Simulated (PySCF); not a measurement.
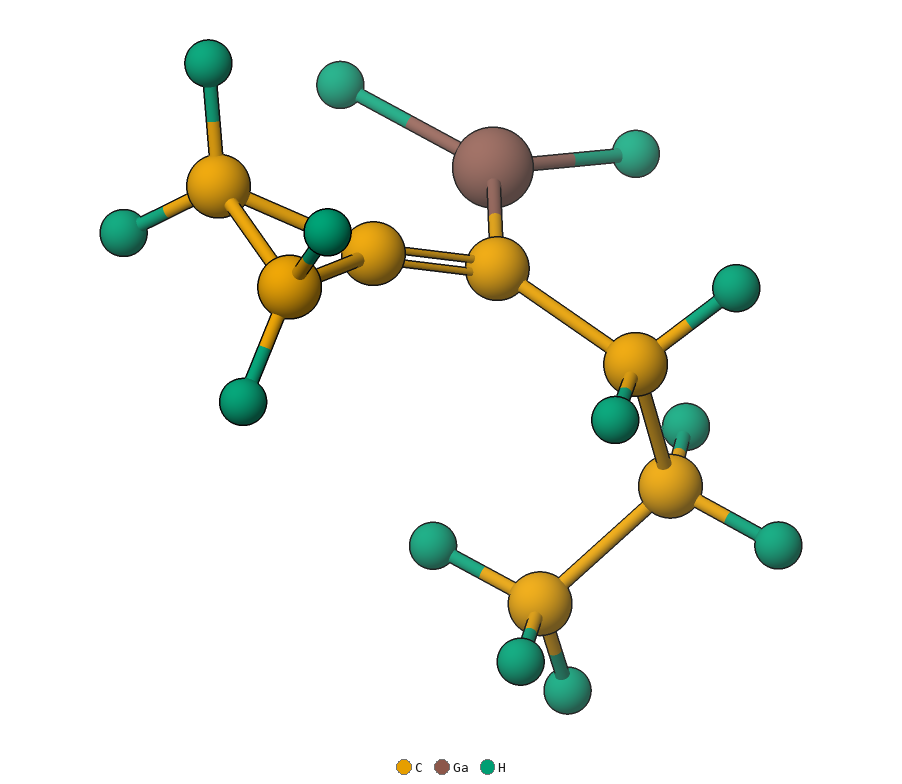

The geometry was computed by an optimisation with GFN2-xTB. No frequency run is at hand to confirm it as a minimum. Properties computed with PBE0/pcSseg-1, gas phase (PySCF 2.14.0).

Question: Give the HOMO energy (Kohn–Sham orbital) at this level.

Answer: −7.22 eV.

Question: Give the dipole moment at this level.

Answer: 1.36 D.

Question: Estimate the LUMO energy (Kohn–Sham orbital).

Answer: −1.61 eV.

The geometry is semi-empirical. Around Ga such bond lengths and angles can be off by a tenth of an ångström or more and by several degrees, and values that hang on the shape move with them.

Timing: the PBE0/pcSseg-1 NMR shielding run behind this (21 atoms in its input) took 71 s (wall time) on one thread of Arm Neoverse V1, with a peak memory of 0.99 GiB. The host was shared, so the time is rough.
